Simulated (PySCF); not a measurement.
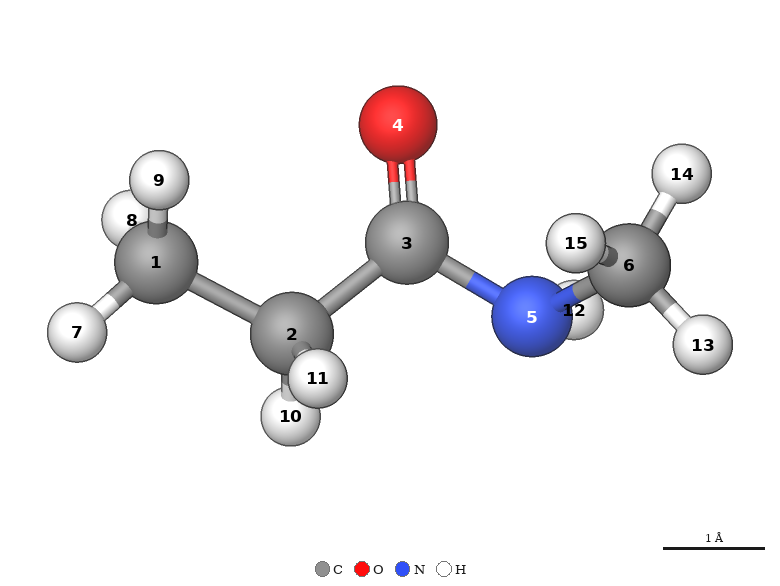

The view is orthographic, and the bar gives the scale. Geometry: an image of a reaction path computed with GFN2-xTB, not a minimum.

Reconstruct the coordinates (Å) as seen: x to the right, y up, z towards the viewer, origin at the mean of the atomic positions.

```xyz
15
C4H9NO
C   -2.37   0.14  -0.01
C   -1.02  -0.57  -0.06
C    0.12   0.33  -0.44
O    0.03   1.50  -0.70
N    1.36  -0.40  -0.45
C    2.32   0.11   0.53
H   -3.15  -0.56   0.28
H   -2.61   0.56  -0.98
H   -2.34   0.95   0.71
H   -1.03  -1.39  -0.78
H   -0.77  -1.01   0.91
H    1.77  -0.33  -1.38
H    3.05  -0.68   0.72
H    2.84   1.02   0.20
H    1.79   0.33   1.45
```

The PBE0/pcSseg-1 NMR shielding run behind this (15 atoms in its input) took 13 s on one thread of Intel Xeon Platinum 8488C, with a peak memory of 0.73 GiB. The host was shared, so the time is rough.
